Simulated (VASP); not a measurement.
# MnS: cell size against the level of theory, part 2 of 7

Which functional gives the lattice of MnS as experiment finds it, and is a dearer one worth its cost? LASPH is on for some levels and off for others; the table marks which. The start is a cell from a database of measured crystal structures.

VASP 6.6.1, plane waves and PAW; the level of theory is named at each step.

So far. Step 2 (Magnetic order: ferromagnetic): The run ends ferromagnetic with a largest moment of 4.55 μB, and the mesh shows a gap of 0.34 eV.

The database entry behind the starting cell differs from later determinations by our own check (an axis about 0.2 % short against later determinations), so it need not match the best structure at ambient conditions.

## 3. Magnetic order: antiferromagnetic, q = (0, 0, 1/2)

This step: LDA, DFT+U (Mn d 4 eV), spin-polarised from an antiferromagnetic start; plane waves and PAW (Mn_pv, S) (VASP 6.6.1).

System of this step: MnS. The structure is cubic, space group Fm-3m (No. 225). The conventional cell has a = 5.209 Å, b = 5.209 Å, c = 5.209 Å, α = 90.00°, β = 90.00°, γ = 90.00°. Nearest to Mn lie 6 S at 2.60 Å. Nearest to S lie 6 Mn at 2.60 Å. Farther neighbours and most contacts between anions are not listed.

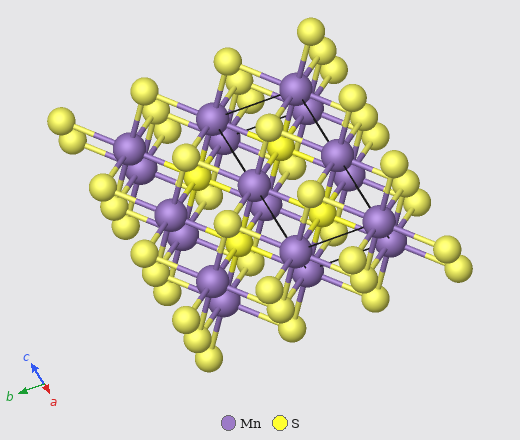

The cell of this step (manganese light purple, sulfur yellow). 1×2×1 cells are drawn. Some periodic images of atoms are drawn too.

Next, a pattern with opposite moments, which needs a doubled cell; q is given in the reciprocal vectors of the primitive cell.

INCAR

```
SYSTEM = MnS
PREC = Accurate
ENCUT = 400
EDIFF = 1E-06
NELM = 100
ISMEAR = -1
SIGMA = 0.05
LREAL = .FALSE.
ALGO = Normal
GGA = CA
NBANDS = 27
ISPIN = 2
MAGMOM = 4 -4 0 0
LDAU = .TRUE.
LDAUTYPE = 2
LDAUL = 2 -1
LDAUU = 4 0
LDAUJ = 0 0
LDAUPRINT = 1
LASPH = .TRUE.
LMAXMIX = 4
LORBIT = 11
LWAVE = .FALSE.
LCHARG = .FALSE.
KPAR = 4
ISIF = 2
```

POSCAR

```
MnS
1.0
    0.0000000000      2.6045000000      2.6045000000
    2.6045000000      0.0000000000      2.6045000000
    5.2090000000      5.2090000000      0.0000000000
Mn S
2 2
Direct
    0.0000000000      0.0000000000      0.0000000000
    0.0000000000      0.0000000000      0.5000000000
    0.5000000000      0.5000000000      0.2500000000
    0.5000000000      0.5000000000      0.7500000000
```

KPOINTS

```
Automatic mesh
0
Gamma
7 7 7
0 0 0
```

PAW data sets: Mn_pv and S (PBE family, release 64).

Started as:

```sh
> mpirun -np 4 vasp_std
```

What it wrote:

```text
[banner, memory and clock lines left out]
running    4 mpi-ranks, on    1 nodes
 distrk:  each k-point on    1 cores,    4 groups
 distr:  one band on    1 cores,    1 groups

 POSCAR found type information on POSCAR MnS
 POSCAR found :  2 types and       4 ions
 [... a notice as in an earlier step ...]

 LDA part: xc-table for (Slater(with rela. corr.)+CA(PZ))
 , standard interpolation
 POSCAR, INCAR and KPOINTS ok, starting setup
 FFT: planning ... GRIDC
 FFT: planning ... GRID_SOFT
 FFT: planning ... GRID
 WAVECAR not read
 entering main loop
       N       E                     dE             d eps       ncg     rms          rms(c)
DAV:   1     0.331130974748E+03    0.33113E+03   -0.18449E+04  5272   0.126E+03
DAV:   2    -0.156737032541E+01   -0.33270E+03   -0.32183E+03  4835   0.376E+02
DAV:   3    -0.261354395562E+02   -0.24568E+02   -0.24116E+02  5630   0.105E+02
DAV:   4    -0.268016849268E+02   -0.66625E+00   -0.66421E+00  5468   0.174E+01
DAV:   5    -0.268135615649E+02   -0.11877E-01   -0.11873E-01  5580   0.261E+00    0.153E+01
DAV:   6    -0.268387721152E+02   -0.25211E-01   -0.21690E+01  4915   0.459E+01    0.163E+01
DAV:   7    -0.276536304829E+02   -0.81486E+00   -0.27457E+00  4941   0.138E+01    0.876E+00
DAV:   8    -0.276208558386E+02    0.32775E-01   -0.27532E-01  5718   0.453E+00    0.502E+00
DAV:   9    -0.276316666094E+02   -0.10811E-01   -0.40056E-02  5136   0.198E+00    0.558E-01
DAV:  10    -0.276325168714E+02   -0.85026E-03   -0.10367E-02  5834   0.125E+00    0.295E-01
DAV:  11    -0.276328021008E+02   -0.28523E-03   -0.15310E-03  5770   0.261E-01    0.162E-01
DAV:  12    -0.276329131908E+02   -0.11109E-03   -0.17189E-04  5656   0.127E-01    0.566E-02
DAV:  13    -0.276329169114E+02   -0.37206E-05   -0.13714E-05  5176   0.229E-02    0.228E-02
DAV:  14    -0.276329186286E+02   -0.17172E-05   -0.91724E-07  3502   0.746E-03    0.818E-03
DAV:  15    -0.276329188180E+02   -0.18936E-06   -0.10306E-06  3372   0.852E-03
   1 F= -.27632919E+02 E0= -.27632919E+02  d E =-.161967E-09  mag=    -0.0000
```

The job ended after 40 s (4 MPI ranks of AMD EPYC 7R43, shared host; peak memory 0.71 GiB; 2.6 min of CPU time).

Parts of OUTCAR (step 3):

```text
  LATTYP: Found a trigonal (rhomboedric) cell.
 ALAT       =     6.3796960351
 COS(alpha) =     0.8333333333

 Subroutine GETGRP returns: Found 12 space group operations
 (whereof 12 operations were pure point group operations)

The static configuration has the point symmetry D_3d.

 Found     44 irreducible k-points:

   k-points           NKPTS =     44   k-points in BZ     NKDIM =     44   number of bands    NBANDS=     27

   dimension x,y,z NGX =    24 NGY =   24 NGZ =   48
   dimension x,y,z NGXF=    48 NGYF=   48 NGZF=   96

   ENCUT  =  400.0 eV  29.40 Ry    5.42 a.u.   6.01  6.01 12.01*2*pi/ulx,y,z

   NELECT =      38.0000    total number of electrons

atom =   1  type =  1  l = 2

 onsite density matrix

spin component  1

  0.9298 -0.0001 -0.0011 -0.0001 -0.0000
 -0.0001  0.9298 -0.0005  0.0001  0.0009
 -0.0011 -0.0005  0.9500 -0.0005 -0.0000
 -0.0001  0.0001 -0.0005  0.9298 -0.0009
 -0.0000  0.0009 -0.0000 -0.0009  0.9500

spin component  2

  0.0187 -0.0000  0.0009 -0.0000 -0.0000
 -0.0000  0.0187  0.0004  0.0000 -0.0007
  0.0009  0.0004  0.1007  0.0004  0.0000
 -0.0000  0.0000  0.0004  0.0187  0.0007
 -0.0000 -0.0007  0.0000  0.0007  0.1007

 occupancies and eigenvectors

  o =  0.0187  v =  0.0000  0.0000  0.0000  0.0000  0.0000  0.5230  0.8044 -0.0082 -0.2815  0.0098      0.0000  0.0000  0.0000  0.0000  0.0000  0.0000  0.0000  0.0000  0.0000  0.0000
  o =  0.0187  v =  0.0000  0.0000  0.0000  0.0000  0.0000 -0.6270  0.1394  0.0098 -0.7664  0.0082      0.0000  0.0000  0.0000  0.0000  0.0000  0.0000  0.0000  0.0000  0.0000  0.0000
  o =  0.0188  v =  0.0000  0.0000  0.0000  0.0000  0.0000  0.5774 -0.5774 -0.0000 -0.5774  0.0000      0.0000  0.0000  0.0000  0.0000  0.0000  0.0000  0.0000  0.0000  0.0000  0.0000
  o =  0.1007  v =  0.0000  0.0000  0.0000  0.0000  0.0000 -0.0104 -0.0056 -0.9990 -0.0048  0.0432      0.0000  0.0000  0.0000  0.0000  0.0000  0.0000  0.0000  0.0000  0.0000  0.0000
  o =  0.1007  v =  0.0000  0.0000  0.0000  0.0000  0.0000  0.0004 -0.0088  0.0432  0.0092  0.9990      0.0000  0.0000  0.0000  0.0000  0.0000  0.0000  0.0000  0.0000  0.0000  0.0000
  o =  0.9297  v = -0.4066  0.4081 -0.0327 -0.8147 -0.0568  0.0000  0.0000  0.0000  0.0000  0.0000      0.0000  0.0000  0.0000  0.0000  0.0000  0.0000  0.0000  0.0000  0.0000  0.0000
  o =  0.9297  v =  0.7060  0.7051  0.0568  0.0009 -0.0327  0.0000  0.0000  0.0000  0.0000  0.0000      0.0000  0.0000  0.0000  0.0000  0.0000  0.0000  0.0000  0.0000  0.0000  0.0000
  o =  0.9300  v =  0.5774 -0.5774  0.0000 -0.5774  0.0000  0.0000  0.0000  0.0000  0.0000  0.0000      0.0000  0.0000  0.0000  0.0000  0.0000  0.0000  0.0000  0.0000  0.0000  0.0000
  o =  0.9501  v = -0.0535 -0.0267  0.9979 -0.0267 -0.0000  0.0000  0.0000  0.0000  0.0000  0.0000      0.0000  0.0000  0.0000  0.0000  0.0000  0.0000  0.0000  0.0000  0.0000  0.0000
  o =  0.9501  v =  0.0000  0.0463  0.0000 -0.0463  0.9979  0.0000  0.0000  0.0000  0.0000  0.0000      0.0000  0.0000  0.0000  0.0000  0.0000  0.0000  0.0000  0.0000  0.0000  0.0000

atom =   2  type =  1  l = 2

 onsite density matrix

spin component  1

spin component  2

  0.9298 -0.0001 -0.0011 -0.0001  0.0000
 -0.0001  0.9298 -0.0005  0.0001  0.0009
 -0.0011 -0.0005  0.9500 -0.0005  0.0000
 -0.0001  0.0001 -0.0005  0.9298 -0.0009
  0.0000  0.0009  0.0000 -0.0009  0.9500

 occupancies and eigenvectors

  o =  0.0187  v =  0.7857  0.5851 -0.0123  0.2005  0.0035  0.0000  0.0000  0.0000  0.0000  0.0000      0.0000  0.0000  0.0000  0.0000  0.0000  0.0000  0.0000  0.0000  0.0000  0.0000
  o =  0.0187  v =  0.2221 -0.5694 -0.0035  0.7914 -0.0123  0.0000  0.0000  0.0000  0.0000  0.0000      0.0000  0.0000  0.0000  0.0000  0.0000  0.0000  0.0000  0.0000  0.0000  0.0000
  o =  0.0188  v =  0.5774 -0.5774  0.0000 -0.5774  0.0000  0.0000  0.0000  0.0000  0.0000  0.0000      0.0000  0.0000  0.0000  0.0000  0.0000  0.0000  0.0000  0.0000  0.0000  0.0000
  o =  0.1007  v = -0.0104 -0.0054 -0.9996 -0.0050  0.0245  0.0000  0.0000  0.0000  0.0000  0.0000      0.0000  0.0000  0.0000  0.0000  0.0000  0.0000  0.0000  0.0000  0.0000  0.0000
  o =  0.1007  v =  0.0003 -0.0089  0.0245  0.0091  0.9996  0.0000  0.0000  0.0000  0.0000  0.0000      0.0000  0.0000  0.0000  0.0000  0.0000  0.0000  0.0000  0.0000  0.0000  0.0000
  o =  0.9297  v =  0.0000  0.0000  0.0000  0.0000  0.0000 -0.1009  0.6497 -0.0081 -0.7506 -0.0650      0.0000  0.0000  0.0000  0.0000  0.0000  0.0000  0.0000  0.0000  0.0000  0.0000
  o =  0.9297  v =  0.0000  0.0000  0.0000  0.0000  0.0000  0.8085  0.4916  0.0650  0.3168 -0.0081      0.0000  0.0000  0.0000  0.0000  0.0000  0.0000  0.0000  0.0000  0.0000  0.0000
  o =  0.9300  v =  0.0000  0.0000  0.0000  0.0000  0.0000  0.5774 -0.5774  0.0000 -0.5774  0.0000      0.0000  0.0000  0.0000  0.0000  0.0000  0.0000  0.0000  0.0000  0.0000  0.0000
  o =  0.9501  v =  0.0000  0.0000  0.0000  0.0000  0.0000  0.0000  0.0463  0.0000 -0.0463  0.9979      0.0000  0.0000  0.0000  0.0000  0.0000  0.0000  0.0000  0.0000  0.0000  0.0000
  o =  0.9501  v =  0.0000  0.0000  0.0000  0.0000  0.0000 -0.0535 -0.0267  0.9979 -0.0267 -0.0000      0.0000  0.0000  0.0000  0.0000  0.0000  0.0000  0.0000  0.0000  0.0000  0.0000

 E-fermi :   6.5524

 spin component 1
 k-point     1 :       0.0000    0.0000    0.0000
  band No.  band energies     occupation
    ...
     15       4.6432      1.00000
     16       4.6432      1.00000
     17       4.8129      1.00000
     18       4.8129      1.00000
     19       4.8172      1.00000
     20       8.4006      0.00000
     21       8.4279      0.00000
     22       8.4279      0.00000
     23       8.5645      0.00000
     24       9.4016      0.00000
    ...

 k-point     2 :       0.1429    0.0000    0.0000
  band No.  band energies     occupation
    ...
     15       3.5673      1.00000
     16       3.8275      1.00000
     17       4.1101      1.00000
     18       5.1519      1.00000
     19       5.1564      1.00000
     20       8.2210      0.00000
     21       8.4991      0.00000
     22       8.6411      0.00000
     23       9.1067      0.00000
     24       9.1142      0.00000
    ...

 k-point     3 :       0.2857    0.0000    0.0000
  band No.  band energies     occupation
    ...
     15       2.4931      1.00000
     16       2.8186      1.00000
     17       3.5998      1.00000
     18       5.0744      1.00000
     19       5.1476      1.00000
     20       7.8742      0.00000
     21       8.6464      0.00000
     22       8.8580      0.00000
     23       9.2197      0.00000
     24       9.2344      0.00000
    ...

 k-point     4 :       0.4286    0.0000    0.0000
  band No.  band energies     occupation
    ...
     15       2.2825      1.00000
     16       3.0349      1.00000
     17       3.2543      1.00000
     18       4.8164      1.00000
     19       5.0404      1.00000
     20       7.6440      0.00000
     21       7.9661      0.00000
     22       9.0442      0.00000
     23       9.1078      0.00000
     24       9.7141      0.00000
    ...

  Total       -2.1729158     -2.1729158     -2.1729158     -0.0667781      0.0667781      0.0667781
  in kB      -49.2629495    -49.2629495    -49.2629495     -1.5139504      1.5139504      1.5139504
  external PRESSURE =     -49.2629495 kB  Pullay stress =       0.0000000 kB

  energy-cutoff  :      400.00
  volume of cell :       70.67
      direct lattice vectors                 reciprocal lattice vectors
     0.000000000  2.604500000  2.604500000    -0.191975427  0.191975427  0.191975427
     2.604500000  0.000000000  2.604500000     0.191975427 -0.191975427  0.191975427
     5.209000000  5.209000000  0.000000000     0.095987714  0.095987714 -0.095987714

 POSITION                                       TOTAL-FORCE (eV/Angst)
 -----------------------------------------------------------------------------------
      0.00000      0.00000      0.00000         0.000000      0.000000     -0.000000
      2.60450      2.60450      0.00000        -0.000000     -0.000000     -0.000000
      2.60450      2.60450      2.60450        -0.000000     -0.000000      0.000000
      5.20900      5.20900      2.60450        -0.000000     -0.000000      0.000000
 -----------------------------------------------------------------------------------
    total drift:                                0.000000      0.000000     -0.000000

  FREE ENERGIE OF THE ION-ELECTRON SYSTEM (eV)
  ---------------------------------------------------
  free  energy   TOTEN  =       -27.6329188180 eV

  energy  without entropy=      -27.6329188178  energy(sigma->0) =      -27.63291882

 total charge
# of ion       s       p       d       tot
------------------------------------------
    1        0.226   6.176   4.928  11.330
    2        0.226   6.176   4.928  11.330
    3        1.313   2.409   0.000   3.722
    4        1.313   2.409   0.000   3.722
--------------------------------------------------
tot          3.078  17.171   9.857  30.105

 magnetization (x)
# of ion       s       p       d       tot
------------------------------------------
    1        0.017   0.015   4.422   4.454
    2       -0.017  -0.015  -4.422  -4.454
    3        0.000   0.000   0.000   0.000
    4        0.000   0.000   0.000   0.000
--------------------------------------------------
tot          0.000   0.000  -0.000  -0.000

[... 6 further parts left out ...]
```

At this level the cell is under a tension of 4.9 GPa, so at these settings it is away from equilibrium.

This step gave:

```yaml
electrons: 38
bands: 27
irreducible_k_points: 44
symmetry_operations: 12
free_energy_toten: -27.63 eV
fermi_energy: 6.552 eV
pressure: -4.926 GPa
valence_top_at_k: 0, 0, 0.4286
least_direct_gap_at_k: 0, 0, 0.4286
gap_on_the_k_mesh: 2.028 eV
least_direct_gap_on_the_k_mesh: 2.539 eV
```

Spin moment in the PAW sphere by atom:

```
atom  spin moment in the PAW sphere (μB)
 Mn1                                4.45
 Mn2                               -4.45
  S3                                0.00
  S4                                0.00
```

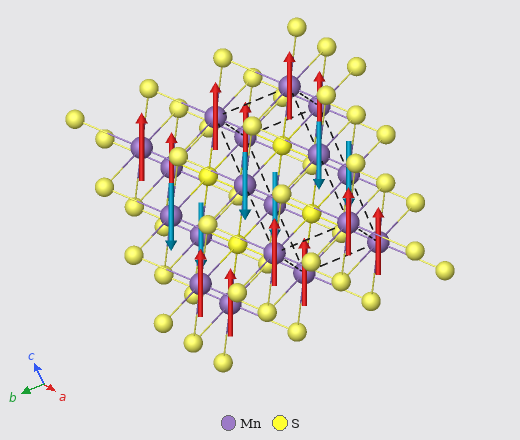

Spin moment in the PAW sphere as arrows, the longest 4.45 μB. Up and down stand for the sign. Arrows give size and sign along the axis of quantisation, drawn up and down the page. The two directions have two colours. 1×2×1 cells are drawn. Some periodic images of atoms are drawn too.

The energy lies -34.4 meV an atom from the first pattern. The run ends antiferromagnetic with a largest moment of 4.45 μB, and the mesh shows a gap of 2.03 eV.

(Continued in part 3 of 7.)

[Lines on the potential files, build, host, timing and source positions are cut from VASP's logs without a mark.]

[Logs are printed without paths, hosts, clocks, repeated set-up lines and the standing remarks that a program may print on its own settings, such as how far it seeks lower states.]

[Hosts, paths, dates, database ids (printed as entryN), source tags and the programs' standing remarks are cut or masked in the printed files.]

[A measured line is paired with the nearest computed mode of its activity, which favours agreement.]

[In band tables of VASP the shares of atoms and orbitals are scaled to a sum of 1 inside the atoms' spheres.]
